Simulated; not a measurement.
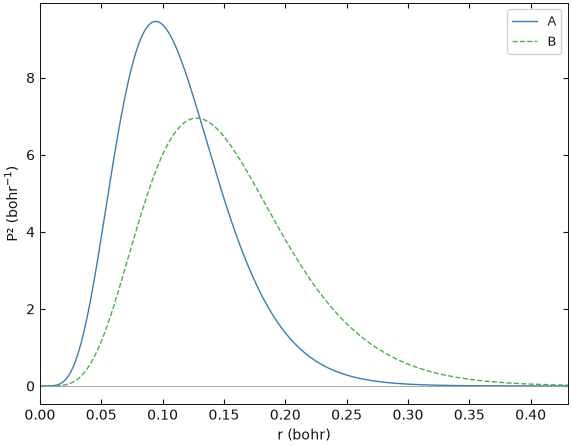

Two nuclei with the same 36 electrons, [Kr], were computed: Hs⁷²⁺; Po⁴⁸⁺. All numbers are computed, not measured: Dirac Kohn-Sham, PBEsol, spin-unpolarised, spherical densities, finite nucleus (the in-house radial solver).

The plot shows P² of the 3d5/2 orbital in both runs (large components where relativistic).

Q: Which curve belongs to which run?

Answer: A is Hs⁷²⁺ (⟨r⟩ = 0.113 bohr, eigenvalue −10.09 keV); B is Po⁴⁸⁺ (⟨r⟩ = 0.154 bohr, eigenvalue −5013 eV). The larger nuclear charge pulls the orbital in.

Time and hardware: of two timed runs behind this, the shorter took 0.08 s of wall time and the longer 0.09 s, on one thread (processor not recorded).
